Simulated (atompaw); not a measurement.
**Zn: pseudopotential generation**

System: zinc (Zn, Z = 30), core [Ar], reference valence 3d10 4s1.75 4p0.25, valence charge 12.
Method: PAW (atompaw) potential, PBEsol, scalar-relativistic, made with atompaw 4.2.0.5.

### What the run reported

| quantity | value |
| --- | --- |
| outcome | ended with an error |
| hardware | 1 CPU thread, shared host |
| wall time | 9.4 s |

### What went wrong

The generator stopped with the message “atompaw: The overlap operator has at least one negative eigenvalue!”. In words: the overlap operator built from these waves and projectors is not positive definite.

### Input
```
Zn 30
GGA-PBESOL scalarrelativistic loggrid 1500 logderivrange -3 5 201
4 4 3 0 0 0
4 0 1.75
4 1 0.25
0 0 0
c
c
c
v
c
c
v
v
2
2.40 2.05 1.60 1.55
y
0.45
n
y
3.35
n
y
1.3
n
custom polynom2 7 10 vanderbiltortho sinc
bessel
2.40
2.20
2.40
2.40
1.45
1.45
```

The lines that ask for output files, and the closing END, are left off the end of the input.

Run as:
```bash
atompaw < Zn.input > Zn.log
```

### Log
```
Completed calculations for Zn (AE)

 Exchange-correlation type: GGA, Perdew-Burke-Ernzerhof modified (PBEsol)

 Radial integration grid is logarithmic
 r0 =   2.7940573E-04 h =   8.3821719E-03   n =      1500 rmax =   8.0000000E+01

 Scalar relativistic calculation

 AEatom converged in  45 iterations
   nz     =  30.00
   delta  =       7.837360350409E-17

 All Electron Orbital energies:
  n  l      occupancy      energy
  1  0      2.0000000E+00 -6.9954953E+02
  2  0      2.0000000E+00 -8.5101218E+01
  3  0      2.0000000E+00 -9.5206874E+00
  4  0      1.7500000E+00 -4.7039654E-01
  2  1      6.0000000E+00 -7.3796316E+01
  3  1      6.0000000E+00 -6.1643545E+00
  4  1      2.5000000E-01 -1.0093389E-01
  3  2      1.0000000E+01 -7.9168544E-01

 Total energy
   Total                    :    -3589.11038761402506

 ---
 Completed calculations for Zn (SC)

 Exchange-correlation type: GGA, Perdew-Burke-Ernzerhof modified (PBEsol)

 Radial integration grid is logarithmic
 r0 =   2.7940573E-04 h =   8.3821719E-03   n =      1500 rmax =   8.0000000E+01

 Scalar relativistic calculation

 SCatom converged in   2 iterations
   nz     =  30.00
   delta  =       4.278014545561E-17

 Valence Electron Orbital energies:
  n  l      occupancy      energy
   4  0      1.7500000E+00 -4.7039654E-01
   4  1      2.5000000E-01 -1.0093389E-01
   3  2      1.0000000E+01 -7.9168544E-01

 Total energy
   Total                    :    -3589.11038761426244
   Valence                  :     -240.83660222561849

 PAW parameters:
       lmax =            2
         rc =    2.4064825555216163
        irc =         1082
   rc_shape =    2.0521434842839721
    rc_vloc =    1.6092438276243568
    rc_core =    1.5561732900924636
   Vloc: truncated form - Vps(r)=A.sin(qr)/r for r<rc
   Projector type: improved polynomial pseudization + Vanderbilt ortho.
   Sinc^2 compensation charge shape zeroed at   2.0521E+00

 Number of basis functions     6
 No.   n  nodes  l      Energy         Cp coeff         Occ
  1    4    3    0   -0.4703965E+00  0.4367688E+03  0.1750000E+01
  2  999    4    0    0.4500000E+00  0.2811371E+02  0.0000000E+00
  3    4    2    1   -0.1009339E+00  0.3073510E+02  0.2500000E+00
  4  999    3    1    0.3350000E+01  0.3426809E+00  0.0000000E+00
  5    3    0    2   -0.7916854E+00 -0.1327185E+02  0.1000000E+02
  6  999    1    2    0.1300000E+01  0.3089438E+03  0.0000000E+00

 Eigenvalues of overlap operator (in the basis of projectors):
    1       -6.70806445E-03
    2        3.07977351E-01
    3        5.29052081E+00
    4        5.19411337E+01
    5        4.99020109E+02
    6        5.04040971E+04

The overlap operator has at least one negative eigenvalue!
It might be not positive definite...
Program is stopping.
This probably means that your projectors are too similar
or that your PAW basis is incomplete.
Advice: try to change your input parameters (f.i. : reference energies).
```

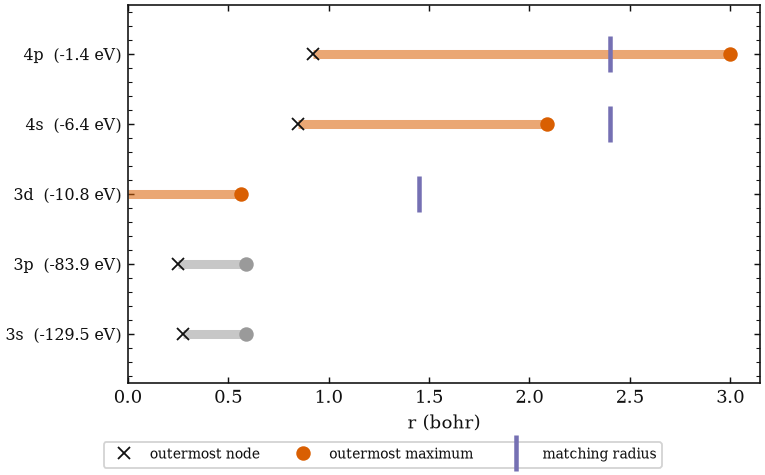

Fig. 1: Outer shells of the all-electron reference atom: each bar runs from the outermost node (or the nucleus) to the outermost maximum of u(r); the tick is the radius chosen for the pseudo-wave. Shells without a tick have no pseudo-wave of their own. Levels, nodes and maxima are from ld1.x, scalar-relativistic.

- Radii against the shells: 3d: 1.45 bohr, outside the maximum; 4s: 2.40 bohr, outside the maximum; 4p: 2.40 bohr, between node and maximum.
